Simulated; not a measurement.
# Bands by layer and vacuum level of the (110) face of zinc-blende SiC (22-atom slab), part 3 of 3

Wanted: the bands by layer, the work function or ionisation potential, and valence spectra of the (110) face of zinc-blende SiC (22-atom slab).

DFT, PBEsol, plane-wave PAW, scalar-relativistic; PAW set soft_1.

So far, gap on the k-mesh (eV): step 2 (relaxation) 0.211.

## (3) Bands by layer (continued)

The intensity has structure finer than the step of the table below, so its rows give means over 2 eV, whole bins alone (the curve runs from -17.7 to 1.43 eV). Peaks (eV: height): C K -7.6: 46.1, -2.5: 100.0; C K, E along x -7.6: 49.4, -2.6: 102; C K, E along y -7.6: 47.2, -2.5: 97.4; C K, E along z -7.6: 41.7, -2.4: 101, -0.4: 64.0; Si K-beta -11.6: 54.6, -3.4: 100.0.

Shapes are the site's partial DOS without matrix elements, which overweights lines from ligand s bands. Intensity against emission energy less the core level's binding energy, zero at the valence-band maximum; means over each step; 7 of 9 lines; values in % of the unpolarised maximum:

```
emission energy less the core level's binding energy (eV)    C K  C K, E along x  C K, E along y  C K, E along z  Si K-beta  Si K-beta, E along x  Si K-beta, E along y
                                                      -16  0.668           0.646           0.642           0.714       6.53                  6.76                  6.53
                                                      -14   3.06            3.00            3.00            3.18       26.2                  27.7                  26.6
                                                      -12   4.46            4.36            4.39            4.62       49.5                  53.5                  50.0
                                                      -10   3.07            3.49            3.02            2.70       23.6                  27.1                  22.7
                                                       -8   32.1            35.1            32.9            28.3       34.4                  35.9                  33.5
                                                       -6   38.4            40.9            38.1            36.3       52.6                  52.7                  53.2
                                                       -4   73.4            77.4            72.3            70.6       90.6                  90.7                  91.3
                                                       -2   83.8            86.2            82.5            82.7       69.0                  68.1                  66.9
                                                        0   26.0            12.6            30.6            34.8       13.0                  11.7                  11.2
```

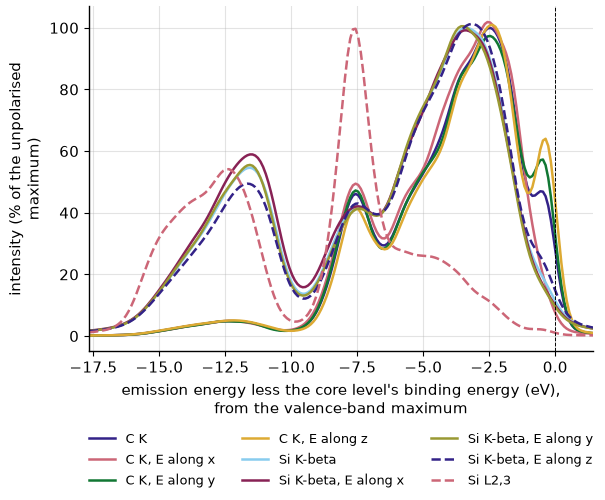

Intensity, plotted against emission energy less the core level's binding energy.

Shapes are the site's partial DOS without matrix elements, which overweights lines from ligand s bands. Emission peaks, by row:

```csv
line,energy (eV),height (%)
C K,-7.543,46.12
C K,-2.493,100
C K,-0.5432,47.06
"C K, E along x",-7.543,49.45
"C K, E along x",-2.543,101.9
"C K, E along y",-7.543,47.26
"C K, E along y",-2.493,97.39
"C K, E along y",-0.4932,57.44
"C K, E along z",-7.593,41.69
"C K, E along z",-2.393,101
"C K, E along z",-0.3932,64.2
Si K-beta,-11.59,54.6
Si K-beta,-7.493,42.14
Si K-beta,-3.393,100
"Si K-beta, E along x",-11.54,58.96
"Si K-beta, E along x",-7.493,42.09
"Si K-beta, E along x",-3.393,99.21
"Si K-beta, E along y",-11.59,55.53
"Si K-beta, E along y",-7.443,41.33
"Si K-beta, E along y",-3.543,100.6
"Si K-beta, E along z",-11.64,49.45
"Si K-beta, E along z",-7.493,43.04
"Si K-beta, E along z",-3.143,101.3
"Si L2,3",-12.39,54.17
"Si L2,3",-7.593,100
```

The spectra weight each projected shell by its atomic cross section (Dirac–Hartree–Slater) and angular factor, for unpolarised light with the analyser at 60° from the beam. Broadening, on top of any smearing of the DOS itself: a Gaussian of 0.3 eV and a Lorentzian of 0.05 eV plus 0.03 times the binding energy (full widths), Fermi edge at 300 K. Each atom is damped by exp[−depth/(λ cos θ)], θ = 45° from the normal, λ from the universal curve. Curves are cut 10 eV under the photon energy, above any shell that the free atom's threshold puts out of reach, or at the lower edge of the window: 11.2 eV at 21.2 eV, 17.7 eV at 40.8 eV, 17.7 eV at 1486.7 eV, 17.7 eV at 8047.8 eV and 17.7 eV at 9251.7 eV. Dipole terms alone, which is rough above 3 keV; no background, satellites or final-state effects.

How the area divides among the shells (%):

```csv
shell,21.2 eV,40.8 eV,1486.7 eV,8047.8 eV,9251.7 eV
Si 3s,0.7,4.5,47.7,71.2,72.4
Si 3p,2.1,6.4,15.6,4.7,4.2
C 2s,2.8,15.6,33.6,23.7,23.0
C 2p,94.3,73.5,3.1,0.4,0.3
```

Cross sections used, in Mb an electron:

| shell | 21.2 eV | 40.8 eV | 1486.7 eV | 8047.8 eV | 9251.7 eV |
| --- | --- | --- | --- | --- | --- |
| Si 3s | 0.13 | 0.19 | 5.3e-4 | 7.1e-6 | 4.8e-6 |
| Si 3p | 0.15 | 0.14 | 8.8e-5 | 2.4e-7 | 1.4e-7 |
| C 2s | 0.58 | 0.56 | 3.1e-4 | 2.0e-6 | 1.3e-6 |
| C 2p | 2.7 | 0.84 | 9.8e-6 | 1.2e-8 | 6.5e-9 |

Regions along c: top from 20.3 to 26.6 Å, middle from 12.6 to 17.1 Å.

States with weight above 0.08 nearest the zero at S of the zone, within the window kept, -7.9 to 5.9 eV (levels that the program groups as degenerate share a row):

```csv
E (eV),"weight, total","weight, top","weight, middle"
-2.41,1.00,0.28,0.29
-2.35,1.00,0.13,0.16
-2.09,1.00,0.12,0.33
-1.84,1.00,0.21,0.17
-1.79,1.00,0.04,0.49
-1.70,1.00,0.09,0.42
-0.06,1.00,0.42,0.01
0.00,1.00,0.41,0.03
1.65,1.00,0.45,0.01
1.70,1.00,0.45,0.01
```

The largest force component on a free atom is 0.007 eV/Å, so the atoms are at rest for these settings too.

## (4) Results

| Property | Result |
| --- | --- |
| ionisation potential | 5.54 eV |
| electron affinity (Kohn–Sham) | 5.33 eV |

The valence top of the (110) face of zinc-blende SiC (22-atom slab) lies 5.54 eV below the vacuum and the lowest empty level 5.33 eV. Only the strongest levels a point were stored, too few to count surface states. At 21.2 eV the valence spectrum has its highest listed peaks within 10.8 eV at 0.4 eV (C 2p), 1.9 eV (C 2p), 2.5 eV (C 2p), 3.6 eV (C 2p) and 7.5 eV (C 2p). At 1486.7 eV the valence spectrum has its highest listed peaks within 13 eV at 3.7 eV (mixed, Si 3p leading), 4.3 eV (mixed, Si 3s leading), 5.8 eV (mixed, Si 3s leading), 7.5 eV (Si 3s) and 11.7 eV (C 2s). The shell named is the one with most of the intensity, cross sections included, not always the one with most states there. In the main run, from 1486.7 eV towards hard X-rays the Si 3s share grows by 25 points, as its cross section falls more slowly with photon energy than those of the shells it gains on. The affinity uses the Kohn–Sham gap, which is too small, so the true affinity is lower and the true ionisation potential usually higher.

What the underlying runs cost (PBEsol, SiC, 22 atoms, k-mesh 8×6×1, cutoff 420 eV), all on 4 threads of Intel Xeon at 2.50GHz (Skylake/Cascade Lake), shared host:

| run | wall time |
| --- | --- |
| relaxation of atoms | 2.1 min |
| SCF, states at listed k-points and DOS | 89 s |

[Logs are printed without paths, hosts, clocks, repeated set-up lines and the standing remarks that a program may print on its own settings, such as how far it seeks lower states.]

[Hosts, paths, dates, database ids (printed as entryN), source tags and the programs' standing remarks are cut or masked in the printed files.]

[Maps of the electrostatic potential energy from the program leave out the sawtooth potential of an applied field or a dipole correction, so their vacuum need not be flat; work functions include it.]
